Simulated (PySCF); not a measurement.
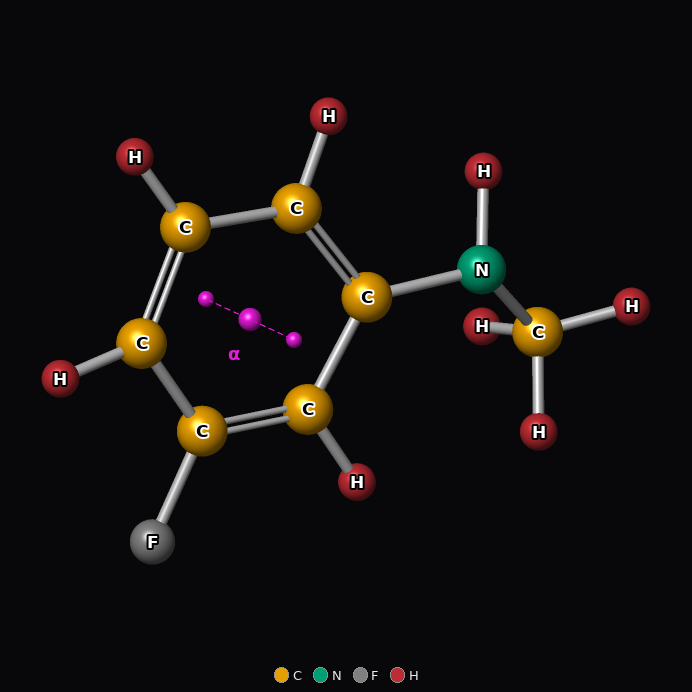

The small points mark where nucleus-independent chemical shifts (NICS) were computed: at the centre of each lettered ring and 1 Å above and below it. Geometry: a frame of a GFN2-xTB molecular-dynamics simulation, not a minimum. Properties computed with GIAO PBE0/pcSseg-1 NMR shielding, non-relativistic, gas phase (PySCF 2.14.0).

Give NICS(0), NICS(1) and the out-of-plane component NICS(1)zz for each ring (means of the two sides).

| ring | members | NICS(0) | NICS(1) | NICS(1)zz |
| --- | --- | --- | --- | --- |
| α | C6 | −10.0 | −10.5 | −24.9 |

Values in ppm.

**What do the values say about the ring currents?**

Ring α: diatropic, as in an aromatic ring. NICS is one index among several.

The PBE0/pcSseg-1 NMR shielding run behind this (17 atoms in its input) took 33 s on one thread of Arm Neoverse V1, with a peak memory of 0.87 GiB. The host was shared, so the time is rough.
